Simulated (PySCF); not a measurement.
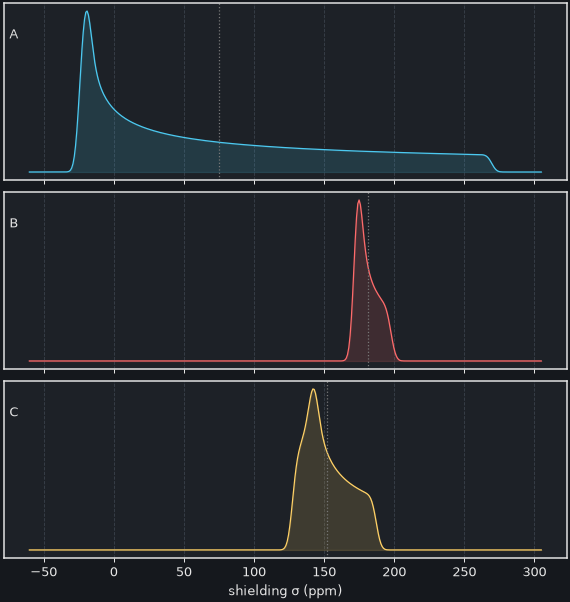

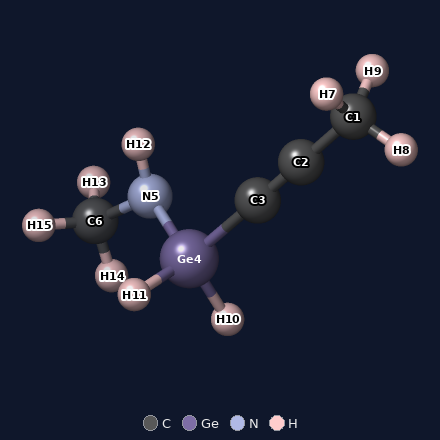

Static powder patterns (¹³C) from GIAO shielding tensors of C₄H₉GeN, SMILES CC#[C][GeH2][NH]C, singlet, PBE0/pcSseg-1 with PySCF 2.14.0, at a GFN2-xTB geometry (no frequency check); absolute shielding, one fixed geometry of the isolated molecule without any motion, no dipolar terms. The dotted line is the isotropic value; skew is 3(σiso − σ22)/span.

The panels belong to C1, C2 and C6. Which is which?

Answer. panel A: C2, σ11, σ22, σ33 = −25, −19, 270 ppm, isotropic 75, span 294 ppm, skew 0.96; panel B: C1, σ11, σ22, σ33 = 172, 173, 198 ppm, isotropic 181, span 25 ppm, skew 0.96; panel C: C6, σ11, σ22, σ33 = 127, 142, 187 ppm, isotropic 152, span 60 ppm, skew 0.49.

Note: the tight-binding geometry is rougher than a DFT one and adds to the error; relativity, spin-orbit coupling included, is left out, which matters for Ge nuclei and their neighbours; one conformer of a flexible molecule.

The PBE0/pcSseg-1 NMR shielding run behind this (15 atoms in its input) needed 20 s of wall time on one thread of Arm Neoverse V1, with a peak memory of 0.86 GiB. The host was shared, so the time is rough.
